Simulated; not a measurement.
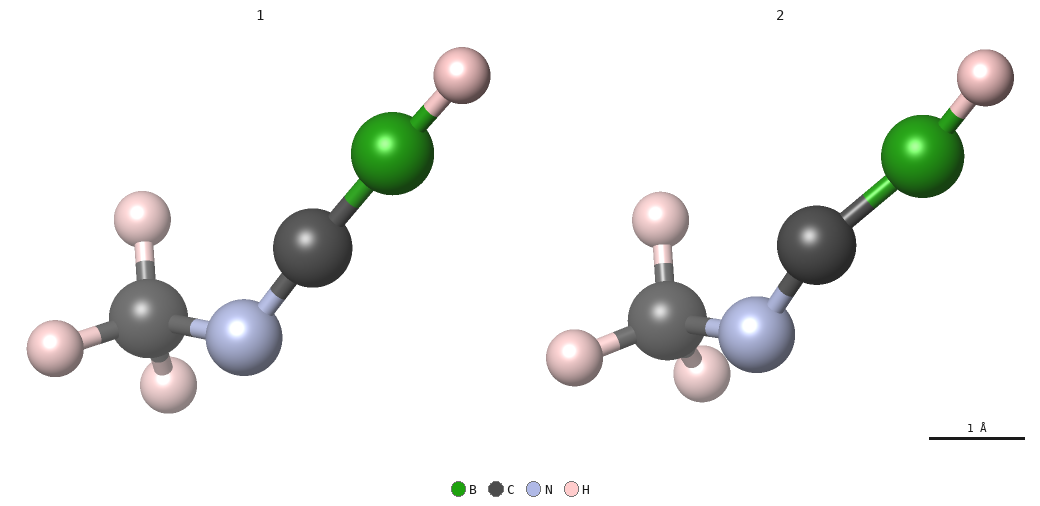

Two geometries of C2H4BN, drawn at one scale. One is the start of a relaxation, the other its converged end. A ball-and-stick model, seen from a free direction.

Computed with RKS PBE-D4/def2-SVP. Settings: force threshold 0.03 eV/Å; at most 250 steps.

### Which one is relaxed?

Structure 1 is the relaxed one. After 9 geometry steps the energy has fallen by 12.9 kcal/mol. The largest force component goes from 3.7 to 0.011 eV/Å. The largest move after the best rigid fit is that of a C atom, 0.30 Å. Largest moves by element: C 0.30 Å, H 0.19 Å, B 0.17 Å, N 0.11 Å. Among the contacts that change: B–C 1.463 → 1.393 Å, B–H 1.150 → 1.190 Å, C–H 1.092 → 1.112 Å, C–N 1.271 → 1.256 Å. Among the angles between lasting bonds that change: B–C–N 153.4° → 176.6°, C–B–H 159.1° → 177.9°, N–C–H 108.0° → 114.5°. The run took 14 s on 2 threads of Intel Xeon Platinum 8175M @ 2.50GHz, on a shared host.
